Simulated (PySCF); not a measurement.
FeSe (quintet)

```
atom   x (Å)   y (Å)    z (Å)
  Fe  0.0000  0.0000  -1.2665
  Se  0.0000  0.0000   0.8865
```

⟨S²⟩ = 6.06, above the pure value of 6.00.

The calculation used PBE0/def2-TZVPP, non-relativistic Hamiltonian with scalar-relativistic core potentials where named, at a bond length of 2.153 Å (PySCF).

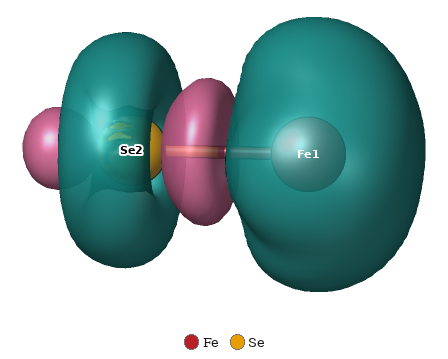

Figure 1. Isosurfaces of the spin density (α minus β) at +0.02 (teal) and −0.02 e/Å³ (pink), seen from one side.

Q: Describe the spin distribution.

A: The unpaired spin (4 electrons) lies mostly on Fe1 (about 3.7) and Se2 (about 0.3), in electrons by Hirshfeld's partition.

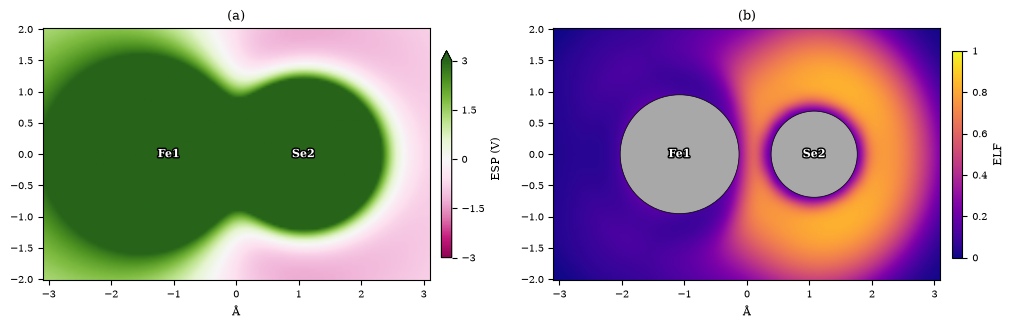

Figure 2. (a) molecular electrostatic potential; (b) electron localisation function on a plane that holds the molecular axis. Grey discs cover the atomic cores in the ELF map.

Q: What do the fields say about this system?

A: The section cuts through Fe and Se sites. Fe–Se (2.15 Å): the ELF reaches about 0.60 near the midpoint. In this plane, outside the dense part of the molecule, the potential is most negative (−1.3 V) near Se2.

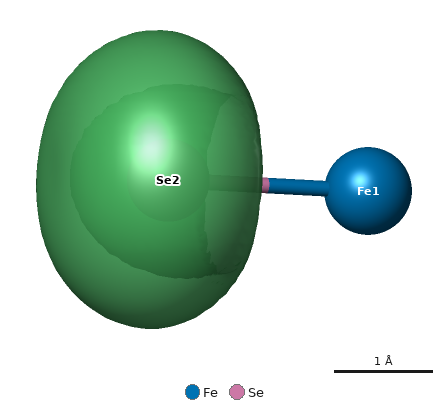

Figure 3. Isosurface of the ELF at 0.75 (green), seen from one side. Only the valence region is drawn (cores and ρ < 0.01 e/Å³ removed).

Q: Describe the localisation domains.

A: At this value the surface marks out one ring or bowl of non-bonding electrons around Se.

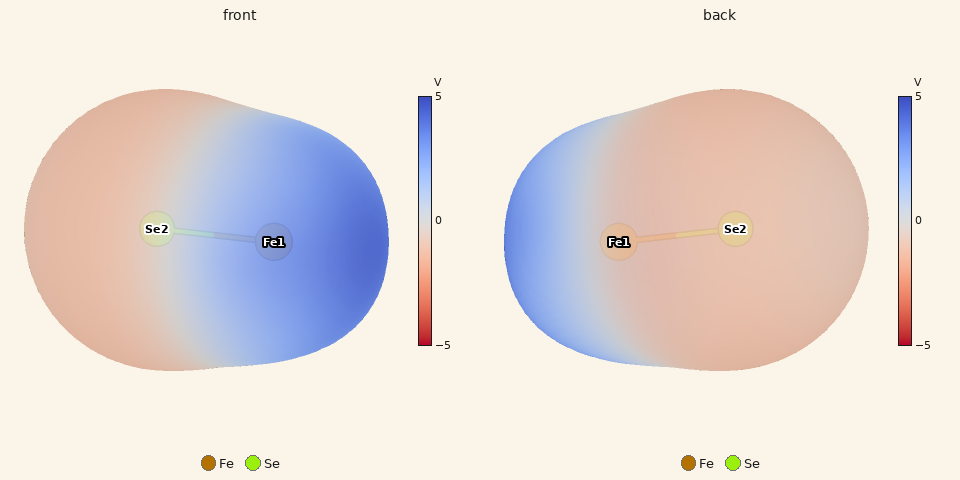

Figure 4. The molecular electrostatic potential painted on the density surface at 0.002 e/bohr³, seen from the front and from behind; the colour scale runs from red (negative) to blue (positive).

Q: Describe the electrostatic potential map.

A: The most negative region (about −1.3 V) lies over Se2, the most positive (about +4.3 V) over Fe1.
